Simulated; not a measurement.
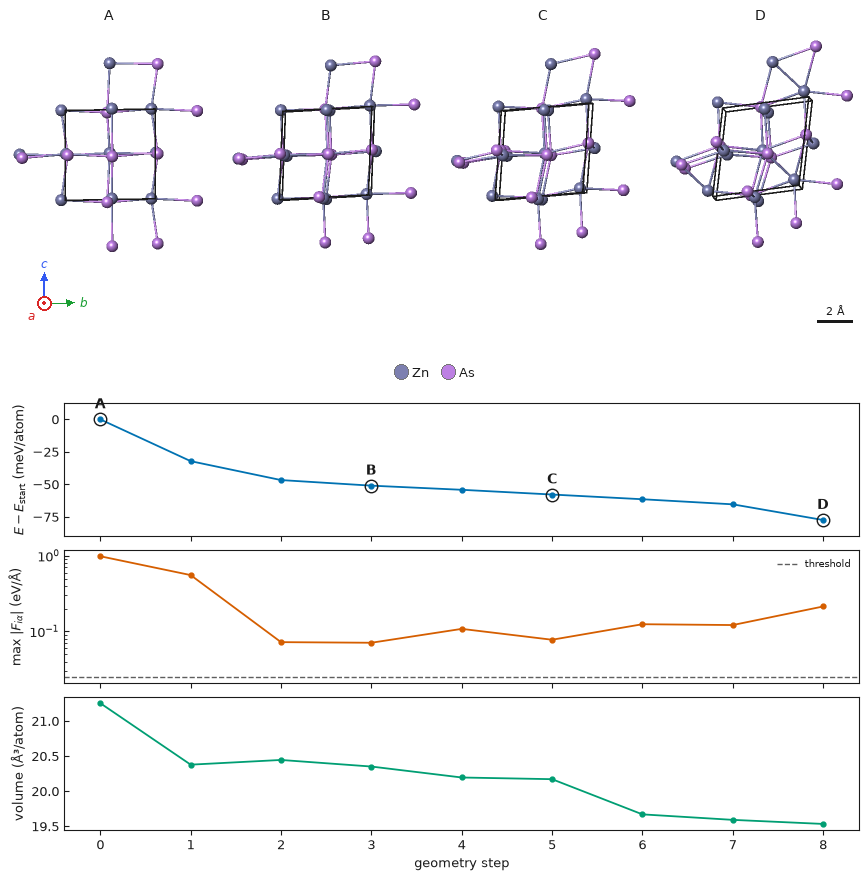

Frames of a relaxation of solid Zn₄As₃ (a generated structure, set up in P1) (coarse preliminary run), marked on the history of the run. Style: ball-and-stick. Shown: the cell of the calculation, along the a axis.

Computed with an electronic-structure code, DFT PBE, scalar-relativistic, plane waves, PAW. (plane-wave cutoff 420 eV; k-point mesh 4 × 4 × 4; occupations gaussian; smearing width 0.2 eV; no spin polarisation; cell and atoms relaxed; force threshold 0.025 eV/Å; at most 60 steps)

Describe the path.

Answer. The run was cut off at its time limit before the relaxation converged, so the last structure is only a point on the way. The largest move relative to the cell is that of a Zn atom, 0.55 Å along [−1 −1 2]. By element the largest moves are Zn 0.55 Å, As 0.50 Å. The drawn cell changes as follows: a 5.317 → 5.288 Å (−0.5 %), b 5.300 → 5.125 Å (−3.3 %), c 5.287 → 5.231 Å (−1.1 %), α 89.0° → 76.3°, β 92.3° → 87.6°, γ 91.6° → 95.7°; the volume changes by −8.1 %. Near-neighbour distances that change, for instance: As–Zn 4.242 → 2.918 Å, Zn–Zn 3.630 → 2.554 Å, As–As 3.837 → 3.126 Å, As–Zn 2.449 → 2.732 Å. New bonds form: As–Zn (4.24 → 2.92 Å). Among the angles between lasting bonds that change: As–Zn–As 92.0° → 124.6°, Zn–As–Zn 95.5° → 125.1°, Zn–As–Zn 82.7° → 55.5°. The space group stays P1 (No. 1). The energy falls by 77.3 meV per atom in 8 geometry steps. Largest force component: 0.98 eV/Å at the start, 0.21 eV/Å at the end. The pressure goes from −0.38 to 0.32 GPa. The run took 6.9 min on 1 thread of Arm Neoverse V1 (shared host), peak memory 0.49 GiB. From step 0 to 3: Zn and As atoms move most (0.19 Å), volume −4.2 %, energy −50.9 meV per atom. From step 3 to 5: an As atom moves most (0.24 Å), volume −0.9 %, energy −6.8 meV per atom. From step 5 to 8: a Zn atom moves most (0.35 Å), volume −3.2 %, energy −19.6 meV per atom.

```
step  E − E(0), meV/atom  largest force component, eV/Å  pressure, GPa  volume, Å³/atom
   0                0.00                         0.9836          -0.38           21.255
   1              -32.09                         0.5547           0.77           20.380
   2              -46.63                         0.0722           0.08           20.447
   3              -50.93                         0.0709           0.11           20.353
   4              -54.11                         0.1081          -0.33           20.197
   5              -57.75                         0.0776          -0.44           20.173
   6              -61.38                         0.1245           0.38           19.672
   7              -65.28                         0.1214           0.56           19.593
   8              -77.34                         0.2136           0.32           19.535
```
